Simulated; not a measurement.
# Electron bands of 1T-SbTeI bilayer, like faces together

1T-SbTeI bilayer, like faces together; a = 4.235 Å in the plane. These bands were taken from a PBE calculation by the program (a plane-wave cutoff of 420 eV and 12 × 12 × 1 k-points). Zero is the top of the valence band.

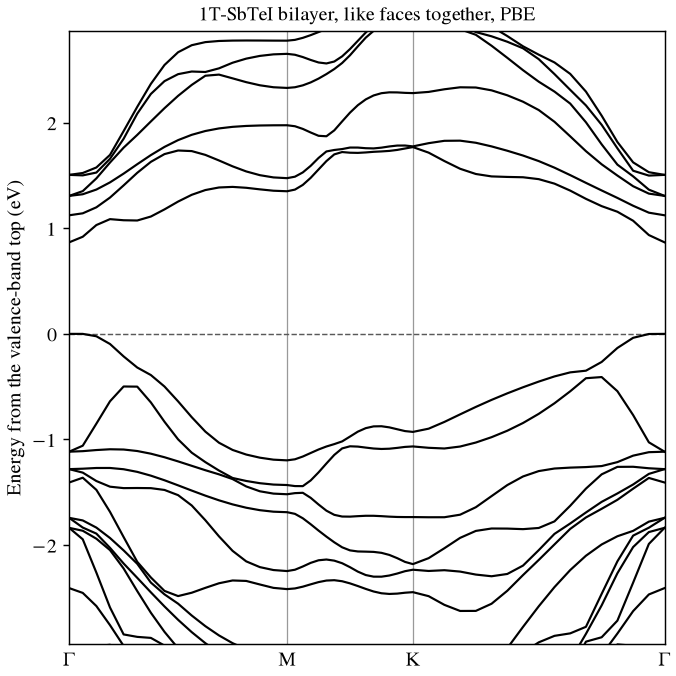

**Where on the path is the highest filled state?** At Γ.

**Where does the lowest empty state lie?** At Γ.

**Is the gap on this path direct, and how large is it?** Direct, 0.87 eV.

Spin–orbit coupling is left out.

Measured cost: 45 s on 4 threads of Arm Neoverse V1, shared host (SCF, bands and DOS, PBE-D4, SbTeI, 6 atoms, k-mesh 12×12×1, cutoff 420 eV).
